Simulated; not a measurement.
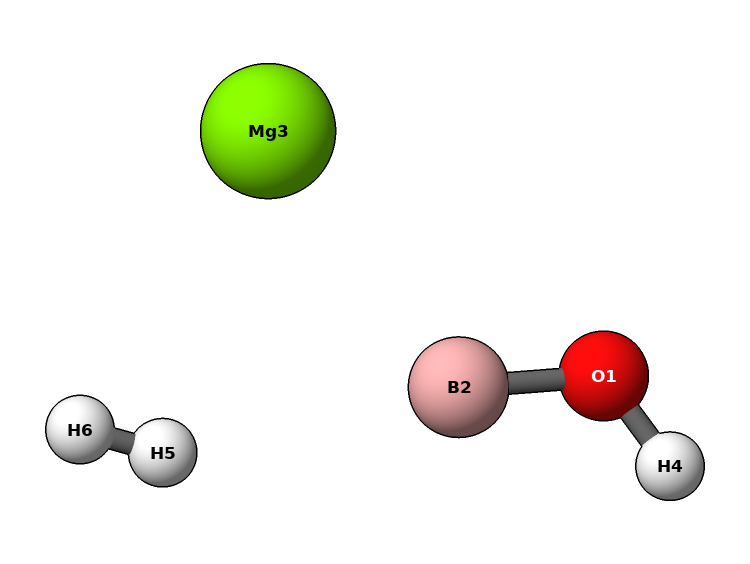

The questions are on Mulliken charges. Computed geometry: PBE0-D4/def2-TZVP optimisation. No frequency run is at hand to confirm it as a minimum. Properties computed with RKS PBE0-D4/def2-TZVP.

### Which atom carries the highest charge (most positive or least negative)?

H4 (0.35 e).

### And the lowest?

O1 (−0.24 e).

Give the Mulliken charges atom by atom.

```csv
atom,value (e)
O1,−0.24
B2,−0.14
Mg3,0.02
H4,0.35
H5,0.01
H6,0.00
```

Mulliken values depend strongly on the basis set and can even reverse the polarity of a bond.

Run time: a run of the PBE0-D4/def2-TZVP calculation behind this (6 atoms in its input) needed 19 s (wall time) on 2 threads of Arm Neoverse V2. The host was shared with other jobs. The program was a development build.
